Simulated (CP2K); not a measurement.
# Near-edge X-ray absorption of pyridazine by TDDFT, part 2 of 2

Aim: the absorption lines of gas-phase pyridazine (N K edge), atom by atom, and how they depend on functional, basis and the core-level correction.

CP2K 2026.2; core excitations of pyridazine by linear-response TDDFT with core-valence separation.

So far. Step 4 (GW2X correction, N K edge): Against PBEh(45%) in aug-cc-pVDZ, the leading line moves by +4.91 eV, to 399.79 eV. Step 5 (Another functional, N K edge): Against PBEh(45%) in aug-cc-pVDZ, the leading line moves by -15.32 eV, to 379.56 eV; the strength of N4's goes from 0.0556 to 0.0152, so the two may not be the same state. The next line of N4 over the strength cut lies 0.46 eV higher, against 5.88.

## (6) Another basis, N K edge

Level of this step: core excitations by linear-response TDDFT with core-valence separation, all-electron GAPW, PBEh(45%) (CP2K).

Changed: basis from aug-cc-pVDZ to pc-1.

File run.inp:

```
&GLOBAL
  PROJECT mol
  RUN_TYPE ENERGY
  PRINT_LEVEL LOW
  PREFERRED_DIAG_LIBRARY SCALAPACK
&END GLOBAL
&FORCE_EVAL
  &DFT
    BASIS_SET_FILE_NAME EMSL_BASIS_SETS
    POTENTIAL_FILE_NAME POTENTIAL
    AUTO_BASIS RI_XAS MEDIUM
    CHARGE 0
    &MGRID
      CUTOFF 300
      REL_CUTOFF 50
      NGRIDS 5
    &END MGRID
    &QS
      METHOD GAPW
    &END QS
    &POISSON
      PERIODIC NONE
      PSOLVER WAVELET
    &END POISSON
    &SCF
      SCF_GUESS ATOMIC
      EPS_SCF 1.0E-07
      MAX_SCF 60
    &END SCF
    &XC
      &XC_FUNCTIONAL
        &HYB_GGA_XC_PBEH
          _BETA 0.45
        &END HYB_GGA_XC_PBEH
      &END XC_FUNCTIONAL
      &HF
        FRACTION 0.45
        &MEMORY
          MAX_MEMORY 6000
        &END MEMORY
      &END HF
    &END XC
    &XAS_TDP
      &DONOR_STATES
        DEFINE_EXCITED BY_INDEX
        ATOM_LIST 4
        STATE_TYPES 1s
        N_SEARCH 6
        LOCALIZE
      &END DONOR_STATES
      TAMM_DANCOFF T
      N_EXCITED 30
      GRID N 150 200
      &KERNEL
        RI_REGION 3
        &XC_FUNCTIONAL
          &HYB_GGA_XC_PBEH
            _BETA 0.45
          &END HYB_GGA_XC_PBEH
        &END XC_FUNCTIONAL
        &EXACT_EXCHANGE
          FRACTION 0.45
        &END EXACT_EXCHANGE
      &END KERNEL
    &END XAS_TDP
    &LOCALIZE
    &END LOCALIZE
  &END DFT
  &SUBSYS
    &CELL
      ABC 13 13 13
      PERIODIC NONE
    &END CELL
    &TOPOLOGY
      &CENTER_COORDINATES
      &END CENTER_COORDINATES
    &END TOPOLOGY
    &COORD
      C     0.682717    0.820683    0.067119
      C    -0.704443    0.805784    0.054158
      C    -1.321080   -0.445455   -0.043543
      N    -0.649005   -1.606268   -0.125776
      N     0.692075   -1.593549   -0.117769
      C     1.331329   -0.415384   -0.021487
      H     1.251171    1.747186    0.143881
      H    -1.295054    1.719585    0.116913
      H    -2.408248   -0.545436   -0.057112
      H     2.420538   -0.487146   -0.016385
    &END COORD
    &KIND C
      BASIS_SET pc-1
      POTENTIAL ALL
    &END KIND
    &KIND N
      BASIS_SET pc-1
      POTENTIAL ALL
    &END KIND
    &KIND H
      BASIS_SET pc-1
      POTENTIAL ALL
    &END KIND
  &END SUBSYS
&END FORCE_EVAL
```

The run is started by

```console
> OMP_NUM_THREADS=4 cp2k.psmp -i run.inp -o run.out
```

Numbers of over 12 decimals in the logs are rounded to 6 here.

The log of the run:

```text
 [... SCF ...]
 Total energy:                                              -263.929337
 [...]
  # Start of calculations for donor state of type 1s for atom   4 of kind N
    The following localized MO(s) have been associated with the donor state(s)
    based on the overlap with the components of a minimal STO basis:
                                             Spin   MO index     overlap(sum)
                                                1          2          0.99798
    The next best overlap for spin 1 is 0.00000 for MO with index    1
    Mulliken population analysis retricted to the associated MO(s) yields:
                                                  Spin  MO index     charge
                                                     1         2      0.998
    Calculations done:
    First singlet XAS excitation energy (eV):                394.222902
  !===========================================================================!
  !     End of TDDFPT driven X-rays absorption spectroscopy calculations      !
  !===========================================================================!
 ENERGY| Total FORCE_EVAL ( QS ) energy [hartree]           -263.929337
```

Run time: 23 s. Hardware: 4 threads of Arm Neoverse V2, shared host; peak memory 1.4 GiB.

Against PBEh(45%) in aug-cc-pVDZ, the leading line moves by -0.66 eV, to 394.22 eV; the strength of N4's goes from 0.0556 to 0.0583. The next line of N4 over the strength cut lies 6.73 eV higher, against 5.88.

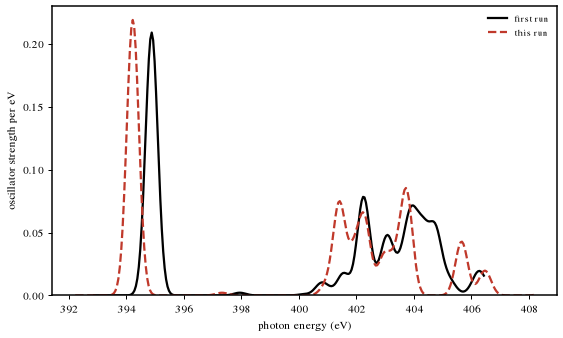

This run beside the first.

## (7) Scalar relativity, N K edge

Changed: relativity from none to ZORA.

File run.inp:

```
&GLOBAL
  PROJECT mol
  RUN_TYPE ENERGY
  PRINT_LEVEL LOW
  PREFERRED_DIAG_LIBRARY SCALAPACK
&END GLOBAL
&FORCE_EVAL
  &DFT
    BASIS_SET_FILE_NAME EMSL_BASIS_SETS
    POTENTIAL_FILE_NAME POTENTIAL
    AUTO_BASIS RI_XAS MEDIUM
    CHARGE 0
    &MGRID
      CUTOFF 300
      REL_CUTOFF 50
      NGRIDS 5
    &END MGRID
    &QS
      METHOD GAPW
    &END QS
    &POISSON
      PERIODIC NONE
      PSOLVER WAVELET
    &END POISSON
    &SCF
      SCF_GUESS ATOMIC
      EPS_SCF 1.0E-07
      MAX_SCF 60
    &END SCF
    &RELATIVISTIC
      METHOD ZORA
      ZORA_TYPE MP
      TRANSFORMATION ATOM
    &END RELATIVISTIC
    &XC
      &XC_FUNCTIONAL
        &HYB_GGA_XC_PBEH
          _BETA 0.45
        &END HYB_GGA_XC_PBEH
      &END XC_FUNCTIONAL
      &HF
        FRACTION 0.45
        &MEMORY
          MAX_MEMORY 6000
        &END MEMORY
      &END HF
    &END XC
    &XAS_TDP
      &DONOR_STATES
        DEFINE_EXCITED BY_INDEX
        ATOM_LIST 4
        STATE_TYPES 1s
        N_SEARCH 6
        LOCALIZE
      &END DONOR_STATES
      TAMM_DANCOFF T
      N_EXCITED 30
      GRID N 150 200
      &KERNEL
        RI_REGION 3
        &XC_FUNCTIONAL
          &HYB_GGA_XC_PBEH
            _BETA 0.45
          &END HYB_GGA_XC_PBEH
        &END XC_FUNCTIONAL
        &EXACT_EXCHANGE
          FRACTION 0.45
        &END EXACT_EXCHANGE
      &END KERNEL
    &END XAS_TDP
    &LOCALIZE
    &END LOCALIZE
  &END DFT
  &SUBSYS
    &CELL
      ABC 13 13 13
      PERIODIC NONE
    &END CELL
    &TOPOLOGY
      &CENTER_COORDINATES
      &END CENTER_COORDINATES
    &END TOPOLOGY
    &COORD
      C     0.682717    0.820683    0.067119
      C    -0.704443    0.805784    0.054158
      C    -1.321080   -0.445455   -0.043543
      N    -0.649005   -1.606268   -0.125776
      N     0.692075   -1.593549   -0.117769
      C     1.331329   -0.415384   -0.021487
      H     1.251171    1.747186    0.143881
      H    -1.295054    1.719585    0.116913
      H    -2.408248   -0.545436   -0.057112
      H     2.420538   -0.487146   -0.016385
    &END COORD
    &KIND C
      BASIS_SET aug-cc-pVDZ
      POTENTIAL ALL
    &END KIND
    &KIND N
      BASIS_SET aug-cc-pVDZ
      POTENTIAL ALL
    &END KIND
    &KIND H
      BASIS_SET aug-cc-pVDZ
      POTENTIAL ALL
    &END KIND
  &END SUBSYS
&END FORCE_EVAL
```

The log of the run:

```text
 [... SCF ...]
 Total energy:                                              -264.190502
 [...]
  # Start of calculations for donor state of type 1s for atom   4 of kind N
    The following localized MO(s) have been associated with the donor state(s)
    based on the overlap with the components of a minimal STO basis:
                                             Spin   MO index     overlap(sum)
                                                1          2          0.98453
    The next best overlap for spin 1 is 0.00000 for MO with index    1
    Mulliken population analysis retricted to the associated MO(s) yields:
                                                  Spin  MO index     charge
                                                     1         2      0.984
    Calculations done:
    First singlet XAS excitation energy (eV):                395.416491
  !===========================================================================!
  !     End of TDDFPT driven X-rays absorption spectroscopy calculations      !
  !===========================================================================!
 ENERGY| Total FORCE_EVAL ( QS ) energy [hartree]           -264.190502
```

Wall time 37 s (4 threads); peak memory 2 GiB.

Against PBEh(45%) in aug-cc-pVDZ, the leading line moves by +0.54 eV, to 395.42 eV.

## (8) A changed run, N K edge

In this try the input is made faulty on purpose, to show what that does.

File run.inp:

```
&GLOBAL
  PROJECT mol
  RUN_TYPE ENERGY
  PRINT_LEVEL LOW
  PREFERRED_DIAG_LIBRARY SCALAPACK
&END GLOBAL
&FORCE_EVAL
  &DFT
    BASIS_SET_FILE_NAME EMSL_BASIS_SETS
    POTENTIAL_FILE_NAME POTENTIAL
    AUTO_BASIS RI_XAS MEDIUM
    CHARGE 0
    &MGRID
      CUTOFF 60
      REL_CUTOFF 50
      NGRIDS 5
    &END MGRID
    &QS
      METHOD GAPW
    &END QS
    &POISSON
      PERIODIC NONE
      PSOLVER WAVELET
    &END POISSON
    &SCF
      SCF_GUESS ATOMIC
      EPS_SCF 1.0E-07
      MAX_SCF 60
    &END SCF
    &XC
      &XC_FUNCTIONAL
        &HYB_GGA_XC_PBEH
          _BETA 0.45
        &END HYB_GGA_XC_PBEH
      &END XC_FUNCTIONAL
      &HF
        FRACTION 0.45
        &MEMORY
          MAX_MEMORY 6000
        &END MEMORY
      &END HF
    &END XC
    &XAS_TDP
      &DONOR_STATES
        DEFINE_EXCITED BY_INDEX
        ATOM_LIST 4
        STATE_TYPES 1s
        N_SEARCH 6
        LOCALIZE
      &END DONOR_STATES
      TAMM_DANCOFF T
      N_EXCITED 30
      GRID N 150 200
      &KERNEL
        RI_REGION 3
        &XC_FUNCTIONAL
          &HYB_GGA_XC_PBEH
            _BETA 0.45
          &END HYB_GGA_XC_PBEH
        &END XC_FUNCTIONAL
        &EXACT_EXCHANGE
          FRACTION 0.45
        &END EXACT_EXCHANGE
      &END KERNEL
    &END XAS_TDP
    &LOCALIZE
    &END LOCALIZE
  &END DFT
  &SUBSYS
    &CELL
      ABC 13 13 13
      PERIODIC NONE
    &END CELL
    &TOPOLOGY
      &CENTER_COORDINATES
      &END CENTER_COORDINATES
    &END TOPOLOGY
    &COORD
      C     0.682717    0.820683    0.067119
      C    -0.704443    0.805784    0.054158
      C    -1.321080   -0.445455   -0.043543
      N    -0.649005   -1.606268   -0.125776
      N     0.692075   -1.593549   -0.117769
      C     1.331329   -0.415384   -0.021487
      H     1.251171    1.747186    0.143881
      H    -1.295054    1.719585    0.116913
      H    -2.408248   -0.545436   -0.057112
      H     2.420538   -0.487146   -0.016385
    &END COORD
    &KIND C
      BASIS_SET aug-cc-pVDZ
      POTENTIAL ALL
    &END KIND
    &KIND N
      BASIS_SET aug-cc-pVDZ
      POTENTIAL ALL
    &END KIND
    &KIND H
      BASIS_SET aug-cc-pVDZ
      POTENTIAL ALL
    &END KIND
  &END SUBSYS
&END FORCE_EVAL
```

The log of the run:

```text
 [... SCF ...]
 Total energy:                                              -266.879795
 [...]
  # Start of calculations for donor state of type 1s for atom   4 of kind N
    The following localized MO(s) have been associated with the donor state(s)
    based on the overlap with the components of a minimal STO basis:
                                             Spin   MO index     overlap(sum)
                                                1          1          0.99301
    The next best overlap for spin 1 is 0.00000 for MO with index    1
    Mulliken population analysis retricted to the associated MO(s) yields:
                                                  Spin  MO index     charge
                                                     1         1      0.993
    Calculations done:
    First singlet XAS excitation energy (eV):                392.876366
  !===========================================================================!
  !     End of TDDFPT driven X-rays absorption spectroscopy calculations      !
  !===========================================================================!
 ENERGY| Total FORCE_EVAL ( QS ) energy [hartree]           -266.879795
```

Wall time 18 s (4 threads); peak memory 1.3 GiB.

The input has a fault: the plane-wave cutoff is far too low. Against PBEh(45%) in aug-cc-pVDZ, the leading line moves by -2.00 eV, to 392.88 eV. The next line of N4 over the strength cut lies 5.65 eV higher, against 5.88.

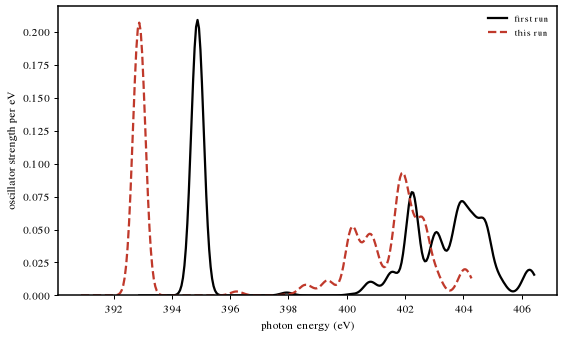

This run beside the first.

## (9) The N K edge level by level

| level | exact exchange (%) | N4 (eV) |
| --- | --- | --- |
| PBE | 0 | 379.56 |
| PBEh(45%) | 45 | 394.88 |
| PBEh(45%) + GW2X | 45 | 399.79 |

Leading lines.

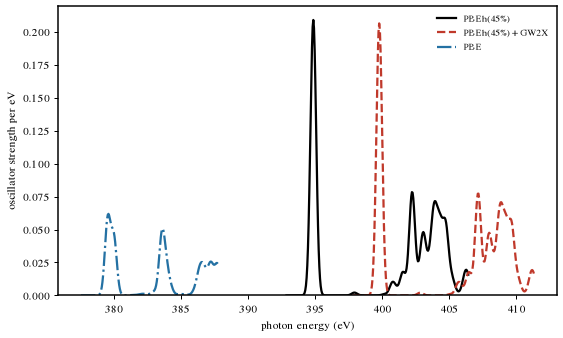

The spectrum at each level.

## (10) Results

- N 1s ionisation energy, PBEh(45%) + GW2X: N4 406.58 eV
- N K edge, leading lines, PBEh(45%) + GW2X: N4 399.79 eV

In words: ZORA raises the N K line by 0.54 eV in this basis. At the N K edge the leading line of N4 moves from 379.6 eV (PBE) to 394.9 eV (PBEh(45%)); with GW2X it lies at 399.8 eV (PBEh(45%)). Lines are vertical, at one geometry, with no vibrational structure. GW2X ionisation energies and lines can be off by 1 to 2 eV either way, and a good line position may hide errors that cancel. These values hold no scalar relativity, about 0.2 eV for N 1s. Rydberg lines, and the discretised continuum above threshold, depend on the basis and the box.

[Banner, clock and machine lines of the logs are left out without a mark of their own.]

[Logs are printed without paths, hosts, clocks, repeated set-up lines and the standing remarks that a program may print on its own settings, such as how far it seeks lower states.]

[Hosts, paths, dates, database ids (printed as entryN), source tags and the programs' standing remarks are cut or masked in the printed files.]
